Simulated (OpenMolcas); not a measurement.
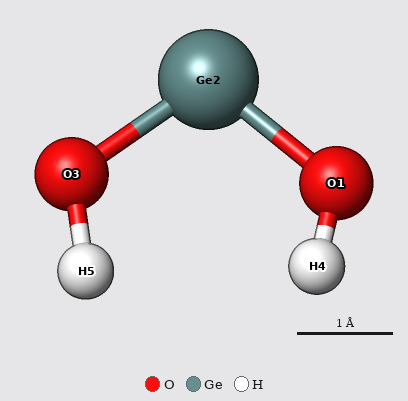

**Figure 1.** The structure (ball-and-stick view, seen at a tilt; atoms are numbered from 1 in the order of the input). Sticks mark near contacts.

## Single-point calculation of GeH2O2 (part 1 of 2)

GeH2O2, computed with NEVPT2/def2-SVPD (OpenMolcas 26.06).

A bond length was changed on purpose from its optimised value.

### Output
```
--- Start Module: gateway ---

                                              &GATEWAY

                       available to each process: 1.9 GB of memory, 1 thread

 Basis Set     1 Label: O.DEF2-SVPD....
 Basis set is read from library:.
 basistype.tbl is not found

 Basis Set     2 Label: GE.DEF2-SVPD....
 Basis set is read from library:.
 basistype.tbl is not found

 Basis Set     3 Label: H.DEF2-SVPD....
 Basis set is read from library:.
 basistype.tbl is not found

++    Symmetry information:
      ---------------------

                    Character Table for C1

                             E
                    a        1  x, y, xy, Rz, z, xz, Ry, yz, Rx, I
--

++    Basis set information:
      ----------------------

      Basis set label: O.DEF2-SVPD.........

      Electronic valence basis set:
      ------------------
      Associated Effective Charge   8.000000 au
      Associated Actual Charge      8.000000 au
      Nuclear Model: Point charge

      Shell  nPrim  nBasis  Cartesian Spherical Contaminant
         s       8       4        X
         p       5       3        X
         d       2       2                 X

      Basis set label: GE.DEF2-SVPD.........

      Electronic valence basis set:
      ------------------
      Associated Effective Charge  32.000000 au
      Associated Actual Charge     32.000000 au
      Nuclear Model: Point charge

      Shell  nPrim  nBasis  Cartesian Spherical Contaminant
         s      15       6        X
         p      10       4        X
         d       7       4                 X

      Basis set label: H.DEF2-SVPD.........

      Electronic valence basis set:
      ------------------
      Associated Effective Charge   1.000000 au
      Associated Actual Charge      1.000000 au
      Nuclear Model: Point charge

      Shell  nPrim  nBasis  Cartesian Spherical Contaminant
         s       4       2        X
         p       2       2        X
--

++    Molecular structure info:
      -------------------------

                    ************************************************
                    **** Cartesian Coordinates / bohr, angstrom ****
                    ************************************************

     Center  Label                x              y              z                     x              y              z
        1      O1              -2.558069      -0.373790      -0.515347             -1.353672      -0.197801      -0.272710
        2      O3               2.398493      -0.454670       1.275357              1.269228      -0.240601       0.674890
        3      GE2             -0.621856      -1.878579       1.814118             -0.329072      -0.994101       0.959990
        4      H4              -1.801990       0.855099      -1.619136             -0.953572       0.452499      -0.856810
        5      H5               2.582122       0.969807      -0.241696              1.366400       0.513200      -0.127900

                    ***************************************
                    *    InterNuclear Distances / bohr    *
                    ***************************************

               1 O1            2 O3            3 GE2           4 H4            5 H5
    1 O1       0.000000
    2 O3       5.270738        0.000000
    3 GE2      3.382266        3.382350        0.000000
    4 H4       1.816638        5.266654        4.544551        0.000000
    5 H5       5.319935        2.089092        4.754487        4.596840        0.000000

                    *******************************************
                    *    InterNuclear Distances / angstrom    *
                    *******************************************

               1 O1            2 O3            3 GE2           4 H4            5 H5
    1 O1       0.000000
    2 O3       2.789154        0.000000
    3 GE2      1.789818        1.789862        0.000000
    4 H4       0.961324        2.786993        2.404873        0.000000
    5 H5       2.815188        1.105500        2.515966        2.432543        0.000000
--

            Nuclear Potential Energy            188.76379966 au

--- Stop Module: gateway /rc=_RC_ALL_IS_WELL_ ---

--- Start Module: seward ---

                                              &SEWARD

                       available to each process: 1.9 GB of memory, 1 thread

               SEWARD will generate:
                  Multipole Moment integrals up to order  2
                  Kinetic Energy integrals
                  Nuclear Attraction integrals (point charge)
                  One-Electron Hamiltonian integrals
                  Velocity integrals
                  Orbital angular momentum around ( -0.4423  -1.3924   1.3378 )
                  Velocity quadrupole around ( -0.4423  -1.3924   1.3378 )
                  Two-Electron Repulsion integrals

                   Integrals are discarded if absolute value <: 1.00E-14
                   Integral cutoff threshold is set to       <: 1.00E-16

            Nuclear Potential Energy            188.76379966 au

      Basis set specifications :
      Symmetry species         a
      Basis functions          100

--- Stop Module: seward /rc=_RC_ALL_IS_WELL_ ---
--- Module seward spent 5 seconds ---

--- Start Module: rasscf ---

                                              &RASSCF

                       available to each process: 1.9 GB of memory, 1 thread

      Header of the ONEINT file:
      --------------------------

      OrdInt status: non-squared

      Cartesian coordinates in angstrom:
      -----------------------------------------------------
      No.  Label        X            Y            Z
      -----------------------------------------------------
       1   O1        -1.35367200  -0.19780100  -0.27271000
       2   O3         1.26922800  -0.24060100   0.67489000
       3   GE2       -0.32907200  -0.99410100   0.95999000
       4   H4        -0.95357200   0.45249900  -0.85681000
       5   H5         1.36640000   0.51320000  -0.12790000
      -----------------------------------------------------
      Nuclear repulsion energy =  188.76379966

++    Wave function specifications:
      -----------------------------

      Number of closed shell electrons          48
      Number of electrons in active shells       2
      Max number of holes in RAS1 space          0
      Max nr of electrons in RAS3 space          0
      Number of inactive orbitals               24
      Number of active orbitals                  2
      Number of secondary orbitals              74
      Spin quantum number                      0.0
      State symmetry                             1
--

++    Orbital specifications:
      -----------------------

      Symmetry species                           1
                                                 a
      Frozen orbitals                            0
      Inactive orbitals                         24
      Active orbitals                            2
      RAS1 orbitals                              0
      RAS2 orbitals                              2
      RAS3 orbitals                              0
      Secondary orbitals                        74
      Deleted orbitals                           0
      Number of basis functions                100
--

++    CI expansion specifications:
      ----------------------------

      Number of CSFs                             3
      Number of spin combinations                3
      Number of determinants                     4
      Number of root(s) required                 1
      Root chosen for geometry opt.              1
      CI root used                               1

      highest root included in the CI            1
      max. size of the explicit Hamiltonian      3
--

++    Optimization specifications:
      ----------------------------

      RASSCF algorithm: Conventional
      Maximum number of macro iterations       200
      Maximum number of SX iterations          100
      Threshold for RASSCF energy            1.000E-08
      Threshold for max MO rotation          1.000E-01
      Threshold for max BLB element          1.000E-04
      Level shift parameter                  5.000E-01
      Make Quasi-Newton update
--

      The MO-coefficients are taken from the file:
      step2.RasOrb
      Title: RASSCF average (pseudo-natural) orbitals

      Total molecular charge    0.00

      ************************************************************************************************************************
      *                                            Wave function control section                                             *
      ************************************************************************************************************************

                                         RASSCF iterations: Energy and convergence statistics
                                         ----------------------------------------------------

          iter iter root      energy       change     param      element    value   shift minimum  type update hh:mm:ss
 Nr of preliminary CI iterations:   1
      Total energies have been shifted. Add                -2000.00 au
        1   1    3    1  -225.93097698    0.00E+00   7.54E-06   25  64 1 -2.36E-06   0.05   0.00    SX    NO    0:00:01
        2   1    3    1  -225.93097698   -8.05E-11   3.02E-06   24  73 1 -1.42E-06   0.05   0.00    SX    NO    0:00:00
        3   1    3    1  -225.93097698   -6.37E-12   1.30E-06   22  72 1  9.55E-07   0.05   0.00    SX    NO    0:00:00
        4   1    3    1  -225.93097698   -5.46E-12   6.01E-07   24  73 1 -7.49E-07   0.05   0.00    SX    NO    0:00:00
      Convergence after  4 iterations
        5   1    3    1  -225.93097698    2.73E-12   6.01E-07   22  72 1  5.33E-07   0.05   0.00    SX    NO    0:00:00

      ************************************************************************************************************************
                                                      Wave function printout:
                       occupation of active orbitals, and spin coupling of open shells (u,d: Spin up or down)
      ************************************************************************************************************************

      Note: transformation to natural orbitals
      has been made, which may change the order of the CSFs.

      printout of CI-coefficients larger than  0.05 for root  1
      energy=   -2225.930977
      conf/sym  11     Coeff  Weight
             1  20   0.98573 0.97166
             3  02  -0.16834 0.02834

      Natural orbitals and occupation numbers for root  1
      sym 1:   1.943323   0.056677

      ************************************************************************************************************************
      *                                                    Final results                                                     *
      ************************************************************************************************************************

++    Final optimization conditions:
      ------------------------------

      Average CI energy                           -2225.93097698
      RASSCF energy for state  1                  -2225.93097698
      Super-CI energy                                -0.00000000
      RASSCF energy change                            0.00000000
      Max change in MO coefficients               1.044E-06
      Max non-diagonal density matrix element     6.014E-07
      Maximum BLB matrix element                  5.331E-07
      (orbital pair  22,  72 in symmetry   1)
      Norm of electronic gradient            2.078E-06
--

      Final state energy(ies):
      ------------------------

::    RASSCF root number  1 Total energy:  -2225.93097698

++    Molecular orbitals:
      -------------------

      Pseudonatural active orbitals and approximate occupation numbers

      MOLECULAR ORBITALS FOR SYMMETRY SPECIES 1: a

      INDEX  ENERGY  OCCUPATION COEFFICIENTS ...
          1 -405.2283    2.0000
                47 GE2    1s     ( 0.9951)
          2  -52.1517    2.0000
                47 GE2    1s     (-0.3441)  48 GE2    1s     ( 1.0473)
          3  -46.2528    2.0000
                53 GE2    2px    (-0.2225)  57 GE2    2py    ( 0.7171)  61 GE2    2pz    ( 0.6481)
          4  -46.2519    2.0000
                53 GE2    2px    ( 0.9337)  61 GE2    2pz    ( 0.3338)
          5  -46.2512    2.0000
                53 GE2    2px    ( 0.2492)  57 GE2    2py    ( 0.6851)  61 GE2    2pz    (-0.6724)
          6  -20.5739    2.0000
                24 O3     1s     ( 0.9903)
          7  -20.5620    2.0000
                 1 O1     1s     (-0.9901)
          8   -7.2109    2.0000
                47 GE2    1s     ( 0.1318)  48 GE2    1s     (-0.4928)  49 GE2    1s     ( 1.0935)
          9   -5.1884    2.0000
                54 GE2    2px    (-0.2407)  57 GE2    2py    (-0.3057)  58 GE2    2py    ( 0.7761)  61 GE2    2pz    (-0.2763)
                62 GE2    2pz    ( 0.7014)
         10   -5.1863    2.0000
                53 GE2    2px    (-0.3979)  54 GE2    2px    ( 1.0099)  61 GE2    2pz    (-0.1430)  62 GE2    2pz    ( 0.3630)

         11   -5.1827    2.0000
                53 GE2    2px    (-0.1072)  54 GE2    2px    ( 0.2723)  57 GE2    2py    (-0.2921)  58 GE2    2py    ( 0.7416)
                61 GE2    2pz    ( 0.2864)  62 GE2    2pz    (-0.7271)
         12   -1.6652    2.0000
                65 GE2    3d2-   ( 0.5375)  66 GE2    3d2-   ( 0.1802)  69 GE2    3d1-   ( 0.2103)  73 GE2    3d0    (-0.3299)
                74 GE2    3d0    (-0.1106)  77 GE2    3d1+   (-0.4633)  78 GE2    3d1+   (-0.1553)  81 GE2    3d2+   ( 0.2030)
```

The OpenMolcas run behind this (5 atoms in its input) took 15 s of wall time on one thread of AMD EPYC 7R43 (Zen 3). The command was `pymolcas step6.inp > step6.log`. The host was shared, so the time is rough.
